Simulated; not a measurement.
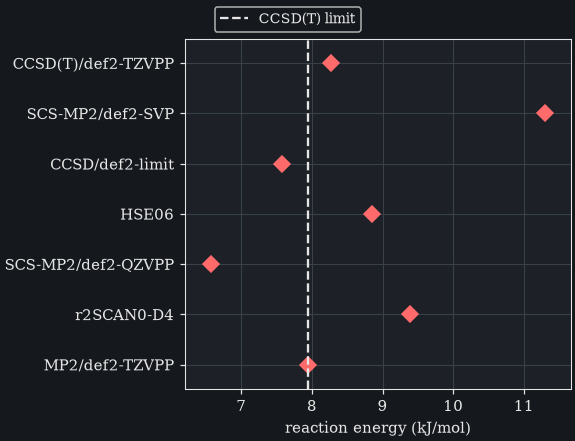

Electronic reaction energy of CH₆ClPSi (P[SiH2]CCl) + C₂H₆Cl₂Si (C[Si](C)(Cl)Cl) → C₂H₈ClPSi (C[Si](C)(P)Cl) + CH₄Cl₂Si (ClC[SiH2]Cl) (SMILES in brackets) at several levels (functionals in def2-TZVPP unless a basis is named), isolated molecules at PBE0-D4 triple-zeta geometries, minima by their frequencies, no zero-point or thermal terms. The line is frozen-core CCSD(T) at the basis limit (MP2 extrapolated from triple and quadruple zeta, plus CCSD(T) less MP2 in a smaller set). No dispersion term is added to HSE06. The distance of CCSD(T)/def2-TZVPP, SCS-MP2/def2-SVP, SCS-MP2/def2-QZVPP and MP2/def2-TZVPP to the limit includes basis error.

What do zero-point energy and temperature add?

Zero-point change 0.3 kJ/mol; at 298.15 K and 1 bar the CCSD(T) limit plus thermal terms gives an enthalpy of reaction of 8.6 and a free energy of 5.8 kJ/mol (harmonic PBE0-D4 modes, ideal gas).

Give the values.

| level | kJ/mol | less CCSD(T) limit |
| --- | --- | --- |
| CCSD(T)/def2-TZVPP | 8.3 | 0.3 |
| SCS-MP2/def2-SVP | 11.3 | 3.3 |
| CCSD/def2-limit | 7.6 | −0.4 |
| HSE06 | 8.9 | 0.9 |
| SCS-MP2/def2-QZVPP | 6.6 | −1.4 |
| r2SCAN0-D4 | 9.4 | 1.4 |
| MP2/def2-TZVPP | 7.9 | 0.0 |
| CCSD(T) limit | 7.9 | 0.0 |

Caveats: one conformer of each flexible molecule.
